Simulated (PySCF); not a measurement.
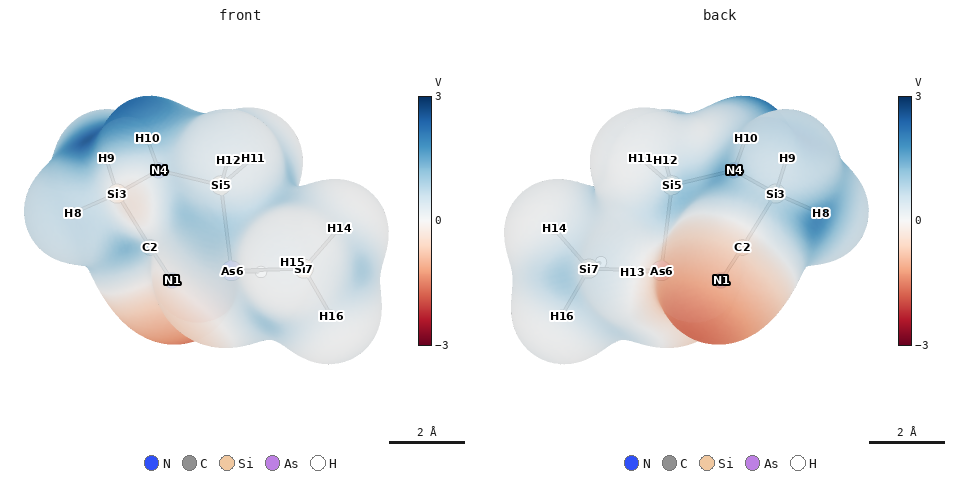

Figure. CH9AsN2Si3. The molecular electrostatic potential painted on the density surface at 0.002 e/bohr³, seen from the front and from behind; red is negative and blue positive.

Geometry: GFN2-xTB.

Level of theory: CAM-B3LYP/def2-SVPD, SCF density, gas phase (PySCF 2.14.0).

```xyz
16

N    -1.8256   -2.5246   -0.1747
C    -2.2556   -1.4690   -0.0526
Si   -2.8836    0.2780    0.1568
N    -1.4854    1.2632   -0.0229
Si    0.1765    0.8975   -0.4563
As    0.9116   -0.9851    0.6694
Si    3.1735   -0.5124    0.4372
H    -3.4321    0.3897    1.5122
H    -3.8755    0.5025   -0.8998
H    -1.6891    2.2495   -0.0346
H     0.2398    0.8374   -1.9310
H     0.8737    2.1383   -0.0673
H     0.9167   -1.8329   -0.5674
H     3.5650    0.0396   -0.8695
H     3.6067    0.4642    1.4462
H     3.9757   -1.7270    0.6453
```

**Which sites attract a positive test charge, and which a negative one?**

A positive charge is drawn to the negative regions and a negative charge to the positive ones. The most negative region (about −1.6 V, or −37 kcal/mol for a unit charge) lies over N1, the most positive (about +2.3 V, or +53 kcal/mol for a unit charge) over Si3 and H10. N1 is a likely acceptor of a hydrogen bond.

Run time: the TDDFT CAM-B3LYP/def2-SVPD run behind this (16 atoms in its input) took 2.1 min of wall time on one thread of Arm Neoverse V1, with a peak memory of 1.2 GiB. The host was shared with other jobs, which can slow a run.
